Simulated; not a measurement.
# Ligand exchange: Cd(CH3)Cl + C2H7NSi → Cd(CH3)(NH2) + C2H5ClSi

Species: Cd(CH3)Cl, singlet; C2H7NSi `C=C[SiH2]N`, singlet; Cd(CH3)(NH2), singlet; C2H5ClSi `C=C[SiH2]Cl`, singlet. The partners trade Cl for NH2: Cd–Cl and Si–NH2 bonds give way to Cd–NH2 and Si–Cl.

Shapes, held fixed at every level: PBE0-D4/def2-TZVP. Flexible molecules stand in one conformer, not always the lowest. Programs: an electronic-structure code. Electronic energies: no zero-point or thermal term.

| level | kind | ΔE (kJ/mol) | less CCSD(T)/def2-TZVPP | core time (sum over the molecules) |
| --- | --- | --- | --- | --- |
| SPW92/def2-TZVPP | LDA | +85.2 | -3.2 | 13 s |
| PBE-D4/def2-TZVPP | GGA | +83.5 | -4.9 | 25 s |
| B3LYP-D4/def2-TZVPP | global hybrid | +94.9 | +6.5 | 43 s |
| r2SCAN0-D4/def2-TZVPP | global hybrid | +100.2 | +11.8 | 47 s |
| wB97X-V/def2-TZVPP | range-separated hybrid | +95.7 | +7.3 | 75 s |
| B2PLYP/def2-TZVPP | double hybrid | +91.7 | +3.3 | 49 s |
| CCSD(T)/def2-SVP | coupled cluster or CI | +95.3 | +6.9 | 37 s |
| CCSD(T)/def2-TZVPP | coupled cluster or CI | +88.4 | 0.0 | 14 min |

The highest level, CCSD(T)/def2-TZVPP, gives ΔE = +88.4 kJ/mol; the levels span +83.5 to +100.2. The column of differences is taken from that level and isn't an error. No measured value is set beside it here. For atoms past krypton def2 sets carry core potentials with scalar relativity. Outer-core shells of Cd are correlated, in sets that cover them unevenly. Core time is wall time times threads, on shared x86 and Arm servers, and rough.

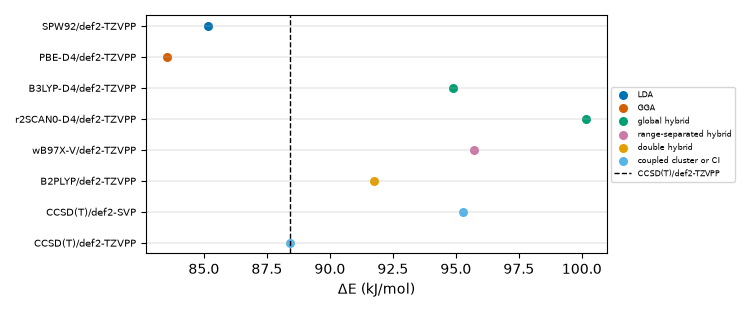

The values of the table, level by level.

Timing: 35 timed runs behind this (inputs of 6 to 11 atoms) needed 0.5 s to 5.3 min of wall time each (median 3.6 s), on 2 to 4 threads (processor not recorded). For example: PBE-D4/def2-TZVPP single point (4 runs), 0.9 to 6 s each on 2 to 4 threads; PBE0-D4/def2-TZVP vibrational analysis (3 runs), 24 s to 5.3 min each on 2 threads. Each time covers all that its run computed. The program was a development build.
